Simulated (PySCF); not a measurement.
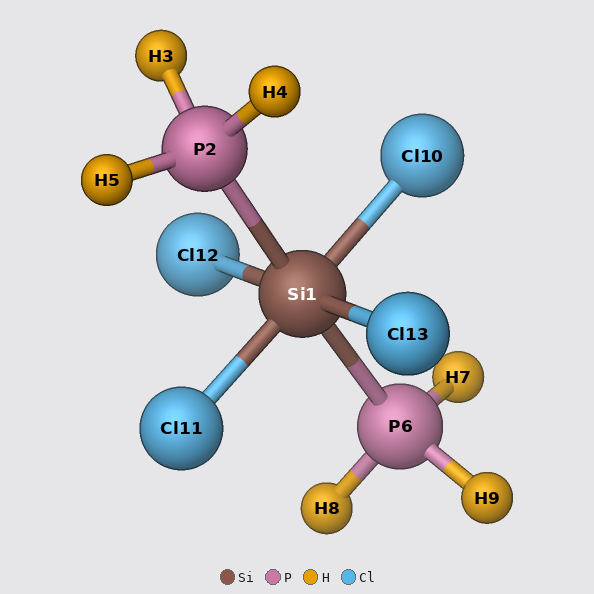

The geometry was computed by an optimisation with PBE0-D3(BJ)/def2-SVP. No frequency run is at hand to confirm it as a minimum. Properties computed with B3LYP/pcJ-1 indirect spin-spin coupling, non-relativistic, gas phase (PySCF 2.14.0). Isotopes: 1H, 31P, 29Si.

Give the spin–spin coupling constants of these pairs, with the number of bonds between them: Si1/P6, Si1/P2, P2/H4, P2/P6, P2/H9.

```json
{"pair": "Si1, P6", "bonds apart": "1", "J (Hz)": "−52.2"}
{"pair": "Si1, P2", "bonds apart": "1", "J (Hz)": "−52.0"}
{"pair": "P2, H4", "bonds apart": "1", "J (Hz)": "384.7"}
{"pair": "P2, P6", "bonds apart": "2", "J (Hz)": "8.4"}
{"pair": "P2, H9", "bonds apart": "3", "J (Hz)": "−0.7"}
```

The B3LYP/pcJ-1 indirect spin-spin coupling run behind this (13 atoms in its input) took 1.9 min (wall time) on one thread of Arm Neoverse V1, with a peak memory of 1.4 GiB. The host was shared, so the time is rough.
